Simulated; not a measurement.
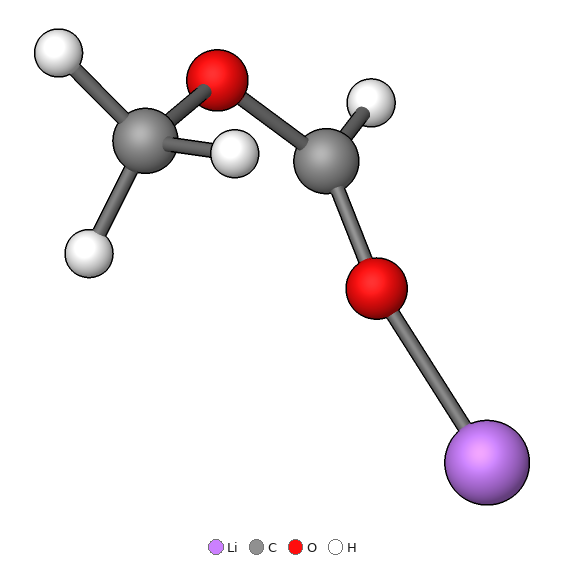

The species has charge +1 and is a spin singlet. Harmonic vibrations computed with RKS PBE0-D4/def2-TZVP at a stationary point of the same level.

Question: Is this a minimum or a saddle point?

Answer: A minimum: no imaginary frequency, and the lowest mode lies at 105 cm⁻¹.

Question: List the wavenumbers.

Answer: 21 modes: 105, 117, 145, 290, 381, 556, 821, 934, 1071, 1172, 1197, 1375, 1417, 1474, 1481, 1486, 1744, 3087, 3128, 3179, 3217 cm⁻¹.

Timing: a run of the PBE0-D4/def2-TZVP vibrational analysis behind this (9 atoms in its input) took 69 s of wall time on 4 threads of Arm Neoverse V1. The host was shared, so the time is rough. The program was a development build.
